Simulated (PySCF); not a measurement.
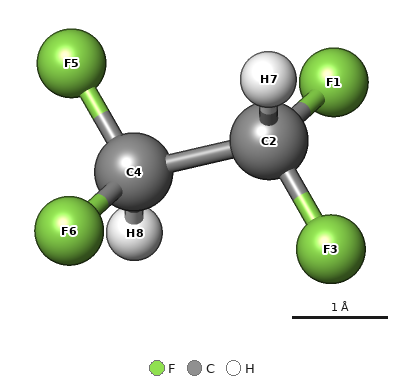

**Figure 1.** The structure as given in the input (ball-and-stick view, seen at a tilt; atoms are numbered from 1 in the order of the input).

## Run report: C₂H₂F₄, geometry relaxation

System: C₂H₂F₄.
Method: PBE0-D3(BJ)/def2-SVP geometry optimisation from a GFN2-xTB Hessian, gas phase (PySCF 2.14.0).

### What the program printed
```
step      E/eV     max force
  0    -12951.26466   0.4391
  1    -12951.28752   0.1946
  2    -12951.28877   0.0525
  3    -12951.28872   0.0523
  4    -12951.28898   0.0174
```

### Trajectory as extended XYZ (Å, eV, eV/Å), 5 frames, from step=0 to step=4
```
8
Properties=species:S:1:pos:R:3:forces:R:3 step=0 energy=-12951.26466
F     1.0818    0.7887   -1.1468   -0.2620   0.1050   0.0910
C     0.7649    0.0985   -0.0359   -0.1190  -0.2150  -0.3630
F     1.3651   -1.1023   -0.1300   -0.2270  -0.0440   0.1680
C    -0.7628   -0.0957    0.0294    0.1220   0.2080   0.3670
F    -1.3629    1.1045    0.1313    0.2270   0.0480  -0.1710
F    -1.0783   -0.7924    1.1366    0.2590  -0.1010  -0.0920
H     1.1543    0.6306    0.8450   -0.1020   0.0670   0.1530
H    -1.1530   -0.6225   -0.8542    0.1020  -0.0670  -0.1550
8
Properties=species:S:1:pos:R:3:forces:R:3 step=1 energy=-12951.28752
F     1.0445    0.8074   -1.1405    0.0500  -0.0810  -0.0040
C     0.7556    0.0937   -0.0403   -0.1450   0.0560   0.1170
F     1.3333   -1.1154   -0.1265    0.0290   0.0340  -0.0600
C    -0.7532   -0.0921    0.0346    0.1410  -0.0340  -0.1280
F    -1.3315    1.1178    0.1077   -0.0240  -0.0440   0.0660
F    -1.0434   -0.7945    1.1413   -0.0490   0.0680   0.0080
H     1.1297    0.6221    0.8560    0.0170  -0.0180  -0.0440
H    -1.1259   -0.6296   -0.8570   -0.0180   0.0200   0.0450
8
Properties=species:S:1:pos:R:3:forces:R:3 step=2 energy=-12951.28877
F     1.0497    0.7882   -1.1503    0.0000   0.0100  -0.0080
C     0.7533    0.0956   -0.0389    0.0500  -0.0160   0.0000
F     1.3362   -1.1125   -0.1119   -0.0040   0.0020  -0.0010
C    -0.7512   -0.0919    0.0320   -0.0440  -0.0180   0.0160
F    -1.3331    1.1147    0.1296   -0.0020   0.0130  -0.0080
F    -1.0453   -0.8057    1.1310   -0.0020   0.0110   0.0020
H     1.1284    0.6365    0.8482    0.0000  -0.0040  -0.0060
H    -1.1290   -0.6156   -0.8642    0.0010   0.0020   0.0060
8
Properties=species:S:1:pos:R:3:forces:R:3 step=3 energy=-12951.28872
F     1.0488    0.8087   -1.1364   -0.0090  -0.0040   0.0030
C     0.7541    0.0943   -0.0379    0.0280   0.0050  -0.0390
F     1.3367   -1.1118   -0.1379   -0.0080  -0.0160   0.0200
C    -0.7516   -0.0935    0.0327   -0.0350   0.0320   0.0220
F    -1.3352    1.1143    0.1050    0.0130   0.0010  -0.0090
F    -1.0492   -0.7841    1.1452    0.0120  -0.0190   0.0010
H     1.1322    0.6169    0.8583   -0.0010   0.0020   0.0040
H    -1.1267   -0.6352   -0.8535    0.0000  -0.0020  -0.0030
8
Properties=species:S:1:pos:R:3:forces:R:3 step=4 energy=-12951.28898
F     1.0494    0.7984   -1.1438    0.0010  -0.0050  -0.0060
C     0.7544    0.0949   -0.0388   -0.0170  -0.0020   0.0020
F     1.3365   -1.1125   -0.1237   -0.0010  -0.0070   0.0000
C    -0.7522   -0.0925    0.0327    0.0170   0.0030  -0.0020
F    -1.3343    1.1148    0.1176    0.0010   0.0060   0.0000
F    -1.0471   -0.7961    1.1377   -0.0010   0.0050   0.0060
H     1.1303    0.6271    0.8529    0.0040   0.0010  -0.0010
H    -1.1281   -0.6248   -0.8590   -0.0040  -0.0010   0.0010
```

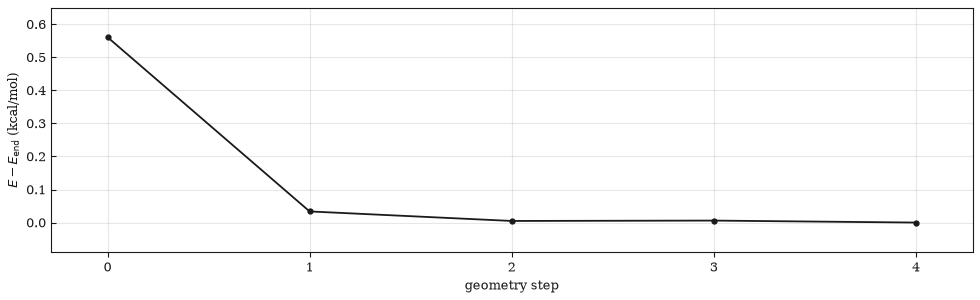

**Figure 2.** Progress of the relaxation, step by step (steps are counted from 0).

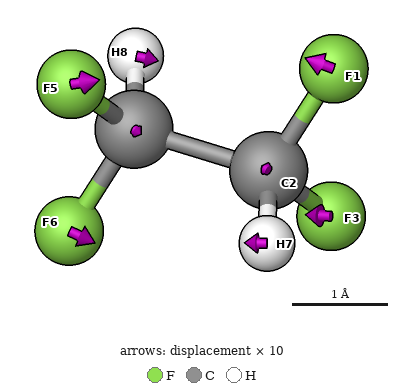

**Figure 3.** The starting structure with the displacements as pink arrows, magnified 10 times (ball-and-stick view, seen at a tilt). The two geometries are laid on each other by the best rigid fit. The largest move after the best rigid fit is that of F1, 0.034 Å. By element the largest moves are F 0.034 Å, H 0.026 Å, C 0.012 Å. Among the contacts that change: C2–C4 1.541 → 1.520 Å, C2–H7 1.100 → 1.104 Å. The energy falls by 0.56 kcal/mol in 4 geometry steps. The largest force component goes from 0.37 to 0.017 eV/Å. (Atoms are counted from 1 in the order of the input.)

This output came from the following input.

### Input file
```
{"job": {"kind": "geom", "xc": "PBE0", "basis": "def2-SVP", "d3": "d3bj", "grid": 1, "maxiter": 40}, "charge": 0, "multiplicity": 1}
F      1.081794     0.788688    -1.146846
C      0.764944     0.098503    -0.035925
F      1.365071    -1.102295    -0.129986
C     -0.762795    -0.095657     0.029447
F     -1.362898     1.104483     0.131344
F     -1.078293    -0.792444     1.136605
H      1.154263     0.630597     0.845037
H     -1.153028    -0.622461    -0.854240
```

The first line tells a small driver script what to run in PySCF; the rest is the geometry in Å.

Launched with:
```bash
OMP_NUM_THREADS=1 python <driver script> task.json out
```

### Results in brief

| quantity | value |
| --- | --- |
| outcome | converged |
| total energy | −475.951095 hartree |
| hardware | 1 CPU thread, shared host |
| wall time | 14 s |
| peak memory | 0.37 GiB |

Hardware used: one thread of Arm Neoverse V2. The machine was shared with other jobs.
